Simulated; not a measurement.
# Simulated STM of Cr monolayer on Rh(100), started ferromagnetic, part 3 of 4

Aim: Tersoff-Hamann images and vacuum spectra of Cr monolayer on Rh(100), started ferromagnetic.

Plane-wave DFT, PBE, built-in PAW (the session's first sound run).

So far, work function, upper face (eV): step 2 (relaxing the slab) 3.98; step 3 (images and spectra) 3.92.

In doubt: warnings of the run leave room for a lower electronic state (step 5), so energies may not be the lowest and differences between runs may mislead.

### Step 4. Another functional: hamiltonian.xc = "lda"

This step: plane-wave DFT, LDA, built-in PAW; Tersoff-Hamann images, but for the change named below.

The geometry is kept and the functional is LDA; other changes against the main runs: but for the change named below files.

Contents of input.yaml:

```yaml
crystal:
  lattice:
    - [3.8, 0.0, 0.0]
    - [0.0, 3.8, 0.0]
    - [0.0, 0.0, 24.575915493]
  atoms:
    - { symbol: Rh, position: [0.0, 0.0, 0.3458670747] }
    - { symbol: Rh, position: [0.5, 0.5, 0.3458670747] }
    - { symbol: Rh, position: [0.0, 0.5, 0.4231785385] }
    - { symbol: Rh, position: [0.5, 0.0, 0.4231785385] }
    - { symbol: Rh, position: [0.0, 0.0, 0.5004724085] }
    - { symbol: Rh, position: [0.5, 0.5, 0.5004724085] }
    - { symbol: Rh, position: [0.0, 0.5, 0.583591641] }
    - { symbol: Rh, position: [0.5, 0.0, 0.583591641] }
    - { symbol: Cr, position: [0.0, 0.0, 0.6520519467], spin: 3.0 }
    - { symbol: Cr, position: [0.5, 0.5, 0.6520519467], spin: 3.0 }
magnetization:
  spin_polarized: true
kpoints:
  mp_grid: { grid: [16, 16, 1] }
hamiltonian:
  xc: lda
scf:
  occupations: { method: fermi_dirac, width: 0.05 }
  convergence: { dr2_threshold: 1.0e-09 }
  n_extra_bands: 22
efield:
  axis: 3
  dipole_correction: true
  ramp_position: 0.97
  ramp_width: 0.06
output:
  band_densities: [{ e_range: [-0.5, 0] }, { e_range: [0, 0.5] }]
  write_potential: true
  write_density: true
  volumetric_format: npy
```

Run with:

```console
$ dft run input.yaml --threads 4 --pin off --max-ram 12288MiB --backend cpu --events-out ev --progress --plain --runs-dir out
```

Numbers of over 12 decimals in the logs are rounded to 6 here.

What it wrote:

```text
[...]
Crystal: 10 atoms, lattice volume = 354.876 Å³
Basis set: ecut = 420 eV, 6923 PW (Γ)
Bands: 104, of which v1, the nominal top of the filled ones, is band 82 counted from 1 (81 counted from 0)
Symmetry: 16 space group operations
k-points: 45 of 256
[...]
Starting moments: Σ|m| = 6 μB on 2 of 10 sites
[...]
SCF iter   1: F=—  HF=-56878.174394 eV  |F-HF|=—  |Δ(HF+E_count)|=         —  Δρ=7.78e-2 (↑7.78e-2 ↓4.16e-2)  dr2=3.32e1  dr2_m=6.61e0  M=1.627 μB ∫|m|=1.852 μB  β_m=0.41  ethr=3.10e-3  p=-0.000 e·Å  D=-2.59e-7 V/Å  ΔV_dip=0.00 eV  dr2_dipole=6.48e-2  V_vac-E_F(+/−)=6.05/6.05 eV  ⟨swp⟩=7.8  Hψ=40900  notcnv=0  defer=79
[...]
SCF iter  21: F=-56868.385707 eV  HF=-56868.385707 eV  |F-HF|=4.00e-10  |Δ(HF+E_count)|=  1.75e-10  Δρ=9.71e-8 (↑8.07e-8 ↓9.71e-8)  dr2=2.96e-10  dr2_m=5.11e-12  M=0.000 μB ∫|m|=0.000 μB  ethr=1.00e-12  p=0.028 e·Å  D=1.41e-2 V/Å  ΔV_dip=-0.35 eV  dr2_dipole=8.10e-11  V_vac-E_F(+/−)=5.04/5.38 eV  ⟨swp⟩=10.9  Hψ=30431  notcnv=0
SCF 1 converged in 21 iterations: F = -56868.385707 eV  dr2 = 2.96e-10
[...]
Symmetry: 8 space group operations
[...]
SCF iter  12: F=-56868.830323 eV  HF=-56868.830323 eV  |F-HF|=6.84e-10  |Δ(HF+E_count)|=  1.24e-10  Δρ=5.00e-8 (↑5.00e-8 ↓4.91e-8)  dr2=4.99e-10  dr2_m=8.37e-13  M=0.000 μB ∫|m|=5.689 μB  ethr=1.00e-12  p=0.046 e·Å  D=2.35e-2 V/Å  ΔV_dip=-0.58 eV  dr2_dipole=2.17e-10  V_vac-E_F(+/−)=4.81/5.38 eV  ⟨swp⟩=1.0  Hψ=19080  notcnv=0
SCF 2 converged in 12 iterations: F = -56868.830323 eV  dr2 = 4.99e-10
[...]
SCF iter   2: F=-56868.830323 eV  HF=-56868.830323 eV  |F-HF|=3.35e-10  |Δ(HF+E_count)|=  6.55e-11  Δρ=3.29e-8 (↑3.29e-8 ↓3.24e-8)  dr2=2.25e-10  dr2_m=2.68e-13  M=0.000 μB ∫|m|=5.689 μB  ethr=1.00e-12  p=0.046 e·Å  D=2.35e-2 V/Å  ΔV_dip=-0.58 eV  dr2_dipole=9.89e-11  V_vac-E_F(+/−)=4.81/5.38 eV  ⟨swp⟩=5.5  Hψ=18378  notcnv=0
SCF 3 converged in 2 iterations: F = -56868.830323 eV  dr2 = 2.25e-10
Starting moments: Σ|m| = 26 μB on 10 of 10 sites
SCF iter   1: F=—  HF=-56870.988619 eV  |F-HF|=—  |Δ(HF+E_count)|=         —  Δρ=1.29e-1 (↑1.29e-1 ↓5.89e-2)  dr2=7.71e1  dr2_m=2.60e1  M=11.913 μB ∫|m|=11.996 μB  β_m=0.30  ethr=3.10e-3  p=-0.000 e·Å  D=-2.59e-7 V/Å  ΔV_dip=0.00 eV  dr2_dipole=1.20e1  V_vac-E_F(+/−)=5.97/5.97 eV  ⟨swp⟩=8.1  Hψ=44201  notcnv=0  defer=9
[...]
SCF iter   9: F=—  HF=-56868.198470 eV  |F-HF|=—  |Δ(HF+E_count)|=   8.27e-2  Δρ=1.23e-2 (↑1.23e-2 ↓1.11e-2)  dr2=3.18e-1  dr2_m=4.30e-1  M=7.722 μB ∫|m|=8.118 μB  β_m=1.20  ethr=1.30e-4  p=0.089 e·Å  D=4.54e-2 V/Å  ΔV_dip=-1.12 eV  dr2_dipole=1.21e-1  V_vac-E_F(+/−)=4.26/5.37 eV  ⟨swp⟩=1.9  Hψ=10473  notcnv=0  defer=451
[...]
spin-set hold released at iteration 9 (site moments contracting): the magnetisation degrees of freedom join the quasi-Newton model from the next iteration; the mixer history was flushed
SCF iter  10: F=—  HF=-56868.271304 eV  |F-HF|=—  |Δ(HF+E_count)|=   7.28e-2  Δρ=2.95e-3 (↑2.32e-3 ↓2.95e-3)  dr2=1.51e-1  dr2_m=1.47e-2  M=6.881 μB ∫|m|=7.400 μB  β_m=0.35  ethr=1.30e-4  p=0.088 e·Å  D=4.51e-2 V/Å  ΔV_dip=-1.11 eV  dr2_dipole=4.70e-2  V_vac-E_F(+/−)=4.26/5.37 eV  ⟨swp⟩=2.2  Hψ=11946  notcnv=0  defer=451
[...]
SCF iter  29: F=-56868.390533 eV  HF=-56868.390533 eV  |F-HF|=1.75e-10  |Δ(HF+E_count)|=   2.81e-7  Δρ=5.64e-8 (↑5.64e-8 ↓5.47e-8)  dr2=4.19e-11  dr2_m=2.68e-12  M=5.444 μB ∫|m|=6.272 μB  ethr=1.00e-12  p=0.080 e·Å  D=4.09e-2 V/Å  ΔV_dip=-1.01 eV  dr2_dipole=5.01e-12  V_vac-E_F(+/−)=4.40/5.41 eV  ⟨swp⟩=1.2  Hψ=22800  notcnv=0
SCF 4 converged in 29 iterations: F = -56868.390533 eV  dr2 = 4.19e-11
WARN: the starting moments were not kept: 1 of 2 ended reversed and 1 kept their direction, counting a site from 0.1 of the cell's largest site moment. The largest reversed, site 8 (counted from 0, in the order of the report's site_moments_mub), started with +3.0 μB and closes at -2.4e0 μB in its sphere. The net magnetisation is 2.7e-8 μB in size, at most 0.1 of the 6 μB that the starting moments add up to as vectors [...]
[...]
SCF converged after 2 iterations
Magnetization: 0.0000 μB (82.0000 up, 82.0000 down)
Absolute magnetization: 5.6885 μB (∫|ρ↑−ρ↓|, with the PAW one-centre terms)
[...]
Per-site moments (μB) at R_I (Å): [(0.032931, 1.108390), (-0.032931, 1.108390), (7.994760759370321e-10, 1.108264), (7.994761785774737e-10, 1.108264), (-0.053253, 1.108264), (0.053253, 1.108264), (1.7846301764807111e-9, 1.046866), (1.784629865251319e-9, 1.046866), (-2.377818, 1.046866), (2.377818, 1.046866)]
Free energy (F): -56868.830323 eV
[...]
Internal energy: -56868.719877 eV  (E = F + TS)
E sigma→0 (E₀):  -56868.775100 eV
Entropy (-TS):   -0.110446 eV (-11.045 meV/atom)
Fermi energy:    4.971138 eV
Dipole field:    D = 0.023461 V/Å  (p = 0.046012 e·Å, saw-weighted, corrected)
Work function:   Φ+ = 4.8054 eV   Φ− = 5.3820 eV
[...]
--- Band table (eV; the first three rows and the last of 90) ---
  k-point 0 ↑: bands = [... 78 lower, 5.2198, 5.3008, 5.3008, 5.4472, 5.5781, 5.6108, 5.6108, 5.9557, ... 18 higher]
  k-point 1 ↑: bands = [... 78 lower, 5.1729, 5.2880, 5.2998, 5.3911, 5.4808, 5.5643, 5.5957, 5.8555, ... 18 higher]
  k-point 2 ↑: bands = [... 78 lower, 5.0809, 5.2193, 5.2209, 5.2905, 5.3635, 5.4665, 5.5409, 5.6548, ... 18 higher]
  k-point 44 ↓: bands = [... 78 lower, 4.5307, 4.5517, 5.0491, 5.1507, 5.3616, 5.3616, 5.6298, 5.7015, ... 18 higher]
--- Band densities, each state counted as filled ---
  window                                       electrons  max residual (eV)  cut levels
  e_range: [-0.5, 0]                 4.171875 + 4.171875             2.6e-6           0
  e_range: [0, 0.5]                  3.800781 + 3.800781             2.3e-6           0
```

Elapsed: 30 min, on 4 threads of Arm Neoverse V1, shared host; peak memory 6.8 GiB.

This step gave:

```yaml
energy_at_zero_smearing: -56868.7751 eV
work_function_upper_face: 4.805 eV
work_function_lower_face: 5.382 eV
dipole_along_the_normal: 0.04601 e·Å
decay_constant_at_minus_0p5_v: 1.162 Å⁻¹
decay_constant_at_plus_0p5_v: 1.159 Å⁻¹
step_between_the_vacuum_levels: -0.5766 eV
```

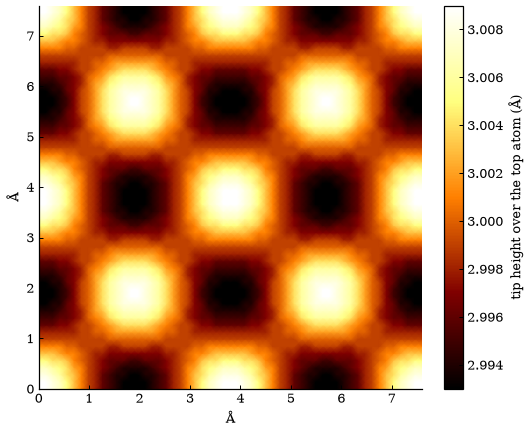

Tip height over the top atom over a1 and a2. Constant current at the density 8.226e-04 e/Å^3, sample bias -0.5 V. The cell is repeated, with its origin at the lower left corner.

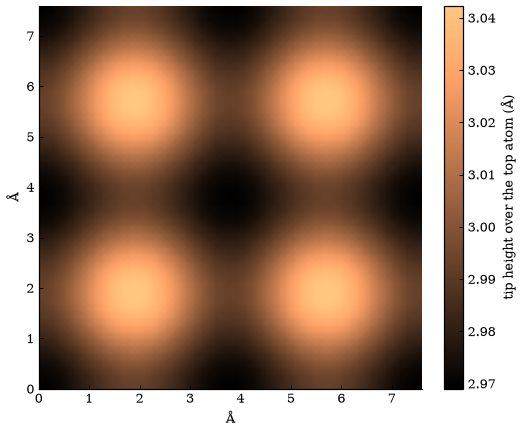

Tip height over the top atom over a1 and a2. Constant current at the density 8.226e-04 e/Å^3, sample bias -0.5 V, tip polarisation 0.4 along the up spin. The cell is repeated, with its origin at the lower left corner.

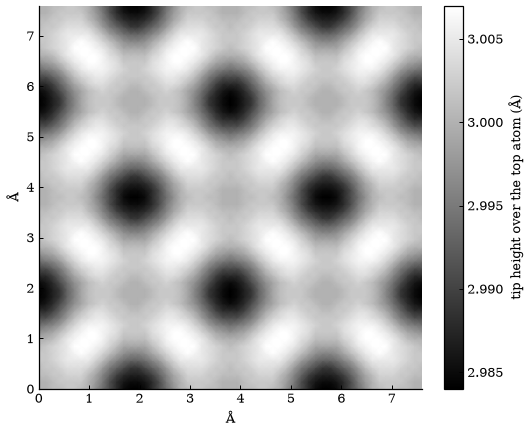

Tip height over the top atom over a1 and a2. Constant current at the density 3.191e-04 e/Å^3, sample bias +0.5 V. The cell is repeated, with its origin at the lower left corner.

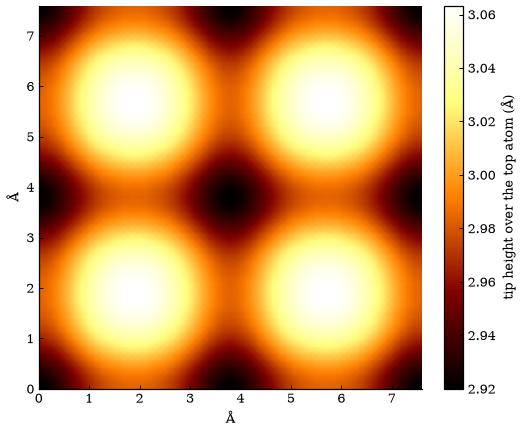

Tip height over the top atom over a1 and a2. Constant current at the density 3.191e-04 e/Å^3, sample bias +0.5 V, tip polarisation 0.4 along the up spin. The cell is repeated, with its origin at the lower left corner.

Site moment by atom:

```csv
atom,site moment (μB)
Rh1,0.03
Rh2,-0.03
Rh3,0.00
Rh4,0.00
Rh5,-0.05
Rh6,0.05
Rh7,0.00
Rh8,0.00
Cr9,-2.38
Cr10,2.38
```

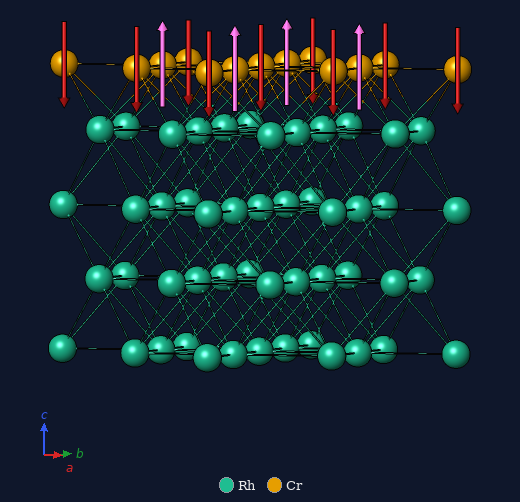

Site moment as arrows, the longest 2.38 μB. Up and down stand for the sign. Arrows give size and sign along the axis of quantisation, drawn up and down the page. The two directions have two colours. 2×2×1 cells are drawn. Some periodic images of atoms are drawn too.

The work function comes to 4.81 eV, +0.89 eV from the first level.

### Step 5. Another functional: hamiltonian.xc = "r2scan"

This step: plane-wave DFT, r2SCAN, built-in PAW; Tersoff-Hamann images, but for the change named below.

The geometry is kept and the functional is r2SCAN; other changes against the main runs: but for the change named below files and cutoff 420 → 500.

input.yaml: that of step 4 with these lines changed.

```diff
@@ -21,3 +21,3 @@
 hamiltonian:
-  xc: lda
+  xc: r2scan
 scf:
```

What it wrote:

```text
[...]
Crystal: 10 atoms, lattice volume = 354.876 Å³
Basis set: ecut = 500 eV, 9001 PW (Γ), exchange–correlation on 120×120×720 points (64 copies of the dense FFT grid, shifted against one another)
Bands: 104, of which v1, the nominal top of the filled ones, is band 82 counted from 1 (81 counted from 0)
Symmetry: 16 space group operations
k-points: 45 of 256
[...]
Starting moments: Σ|m| = 6 μB on 2 of 10 sites
[...]
SCF iter   1: F=—  HF=-58086.525318 eV  |F-HF|=—  |Δ(HF+E_count)|=         —  Δρ=3.50e-2 (↑3.40e-2 ↓3.50e-2)  dr2=3.06e1  dr2_τ=9.31e-2  dr2_m=9.27e-2  M=5.937 μB ∫|m|=6.493 μB  β_m=1.00  ethr=3.10e-3  p=0.000 e·Å  D=1.50e-7 V/Å  ΔV_dip=-0.00 eV  dr2_dipole=1.70e0  V_vac-E_F(+/−)=6.03/6.03 eV  ⟨swp⟩=7.8  Hψ=40136  notcnv=0  defer=116
[...]
SCF iter  41: F=-58082.907175 eV  HF=-58082.907175 eV  |F-HF|=2.33e-10  |Δ(HF+E_count)|=  4.87e-10  Δρ=5.44e-8 (↑5.42e-8 ↓5.44e-8)  dr2=4.47e-11  dr2_τ=6.30e-13  dr2_m=5.73e-12  M=6.329 μB ∫|m|=9.727 μB  ethr=1.00e-12  p=0.091 e·Å  D=4.66e-2 V/Å  ΔV_dip=-1.15 eV  dr2_dipole=4.88e-12  V_vac-E_F(+/−)=3.87/5.01 eV  ⟨swp⟩=4.1  Hψ=23019  notcnv=0
SCF 1 converged in 41 iterations: F = -58082.907175 eV  dr2 = 4.47e-11
[...]
this state was not tested for a lower state beside it, because the mixer in use, unlike msr1, does not test its closes by its own steps (another_mixer; see scf.mixing.algorithm and scf.lower_state_search)
SCF converged after 41 iterations
an eigenvalue changed by more than its tolerance at an iteration that met the thresholds in force, so the SCF went on 1 time: the last check found none over its tolerance
Magnetization: 6.3295 μB (85.1647 up, 78.8353 down)
Absolute magnetization: 9.7146 μB (∫|ρ↑−ρ↓|, with the PAW one-centre terms)
[...]
Per-site moments (μB) at R_I (Å): [(-0.305025, 1.108390), (-0.305025, 1.108390), (-0.129037, 1.108264), (-0.129037, 1.108264), (-0.091970, 1.108264), (-0.091970, 1.108264), (-0.226677, 1.046866), (-0.226677, 1.046866), (3.274796, 1.046866), (3.274796, 1.046866)]
Free energy (F): -58082.907175 eV
[...]
Internal energy: -58082.812177 eV  (E = F + TS)
E sigma→0 (E₀):  -58082.859676 eV
Entropy (-TS):   -0.094999 eV (-9.500 meV/atom)
Fermi energy:    5.480704 eV
Dipole field:    D = 0.046615 V/Å  (p = 0.091421 e·Å, saw-weighted, corrected)
Work function:   Φ+ = 3.8677 eV   Φ− = 5.0133 eV
[...]
--- Band table (eV; the first three rows and the last of 90) ---
  k-point 0 ↑: bands = [... 78 lower, 5.5345, 5.5619, 5.5619, 5.6534, 5.6534, 5.7302, 5.8612, 5.9302, ... 18 higher]
  k-point 1 ↑: bands = [... 78 lower, 5.3533, 5.4779, 5.5075, 5.6161, 5.6504, 5.7084, 5.8458, 5.8826, ... 18 higher]
  k-point 2 ↑: bands = [... 78 lower, 5.2410, 5.3669, 5.4213, 5.5266, 5.6096, 5.6331, 5.6417, 5.7989, ... 18 higher]
  k-point 44 ↓: bands = [... 78 lower, 5.7567, 5.7567, 6.3692, 6.3692, 6.4984, 6.4984, 6.7591, 6.7591, ... 18 higher]
--- Band densities, each state counted as filled ---
  window                                       electrons  max residual (eV)  cut levels
  e_range: [-0.5, 0]                 3.269531 + 2.226562             2.8e-6           0
  e_range: [0, 0.5]                  4.464844 + 2.914062             2.0e-4           0
```

Run time: 15 min. Hardware: 4 threads; peak memory 4.8 GiB.

This step gave:

```
energy at zero smearing        : -58082.8597 eV
total moment                   : 6.329 μB
work function, upper face      : 3.868 eV
work function, lower face      : 5.013 eV
dipole along the normal        : 0.09142 e·Å
decay constant at -0.5 V       : 1.124 Å⁻¹
decay constant at +0.5 V       : 1.062 Å⁻¹
step between the vacuum levels : -1.146 eV
```

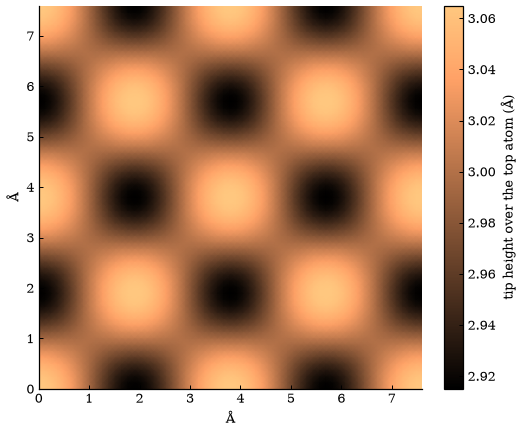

Tip height over the top atom over a1 and a2. Constant current at the density 1.303e-04 e/Å^3, sample bias -0.5 V. The cell is repeated, with its origin at the lower left corner.

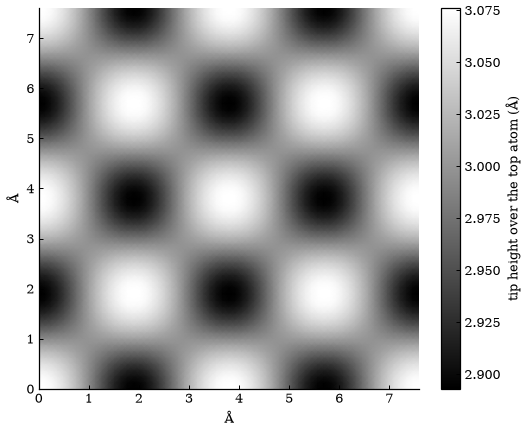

Tip height over the top atom over a1 and a2. Constant current at the density 1.537e-04 e/Å^3, sample bias -0.5 V, tip polarisation 0.4 along the up spin. The cell is repeated, with its origin at the lower left corner.

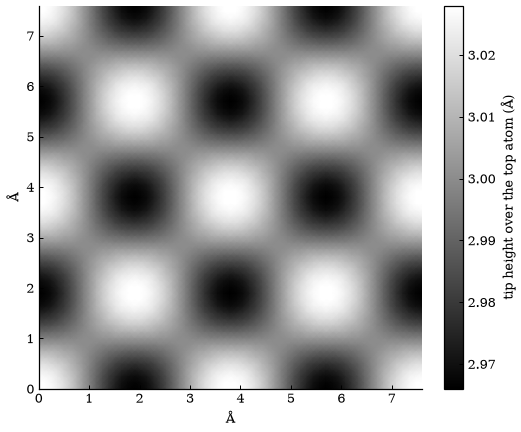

Tip height over the top atom over a1 and a2. Constant current at the density 1.828e-04 e/Å^3, sample bias +0.5 V. The cell is repeated, with its origin at the lower left corner.

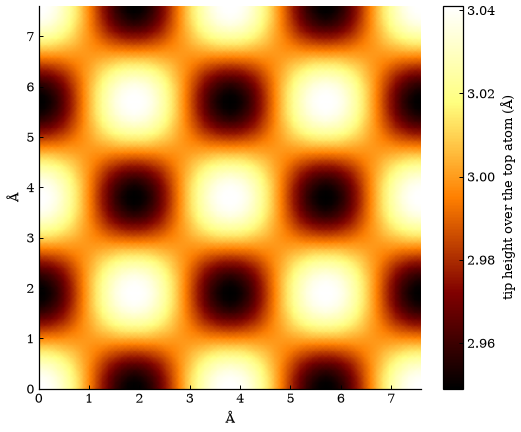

Tip height over the top atom over a1 and a2. Constant current at the density 2.072e-04 e/Å^3, sample bias +0.5 V, tip polarisation 0.4 along the up spin. The cell is repeated, with its origin at the lower left corner.

Site moment by atom:

```csv
atom,site moment (μB)
Rh1,-0.31
Rh2,-0.31
Rh3,-0.13
Rh4,-0.13
Rh5,-0.09
Rh6,-0.09
Rh7,-0.23
Rh8,-0.23
Cr9,3.27
Cr10,3.27
```

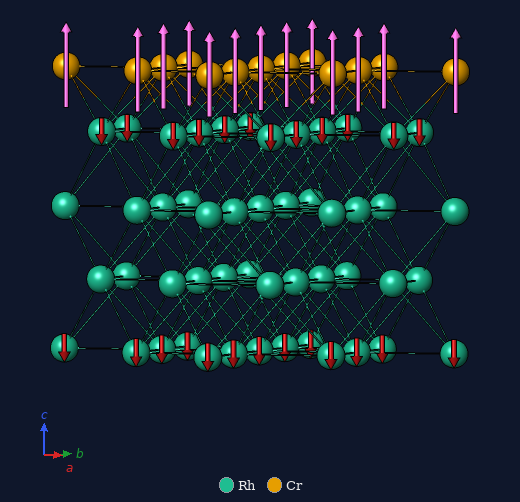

Site moment as arrows, the longest 3.27 μB. Up and down stand for the sign. Arrows give size and sign along the axis of quantisation, drawn up and down the page. Each arrow also spans its atom, so small moments look longer than they are. The two directions have two colours. 2×2×1 cells are drawn. Some periodic images of atoms are drawn too.

The work function comes to 3.87 eV, -0.05 eV from the first level.

(Part 3 of 4 ends here.)

[Logs are printed without paths, hosts, clocks, repeated set-up lines and the standing remarks that a program may print on its own settings, such as how far it seeks lower states.]

[Hosts, paths, dates, database ids (printed as entryN), source tags and the programs' standing remarks are cut or masked in the printed files.]
